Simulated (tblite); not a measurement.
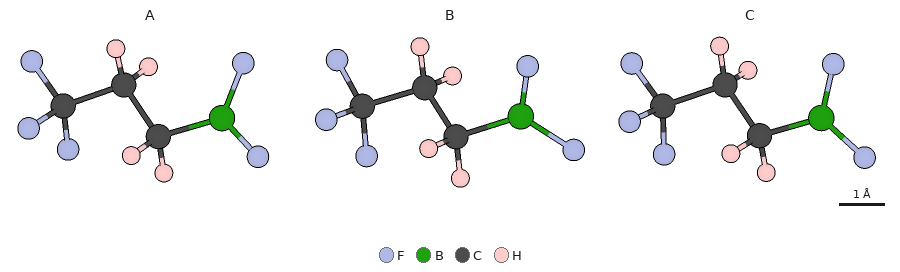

3 geometries from one relaxation of C₃H₄BF₅, in shuffled order. A ball-and-stick model, seen at a tilt.

Theory: GFN2-xTB geometry optimisation, gas phase (tblite). 

### Put them in the order of the run, from the start to the converged end.

B, C, A. They are steps 0, 39, 97, at +20.7 kcal/mol, +0.44 kcal/mol relative to the last. Over 97 geometry steps the energy falls by 20.7 kcal/mol. The largest move after the best rigid fit is that of an F atom, 1.07 Å. By element the largest moves are F 1.07 Å, H 0.25 Å, C 0.10 Å, B 0.05 Å. Near-neighbour distances that change, for instance: B–F 1.458 → 1.313 Å, B–F 1.436 → 1.315 Å, C–F 1.389 → 1.342 Å, C–H 1.116 → 1.091 Å. Among the angles between lasting bonds that change: F–B–F 119.4° → 114.5°, F–C–F 109.5° → 106.4°, C–C–F 109.5° → 112.5°. Groups turn about B–C by about 60°.

Time and hardware: the GFN2-xTB geometry optimisation behind this (13 atoms in its input) needed 0.52 s of wall time on one thread of Arm Neoverse V1, with a peak memory of 0.18 GiB. The host was shared with other jobs.
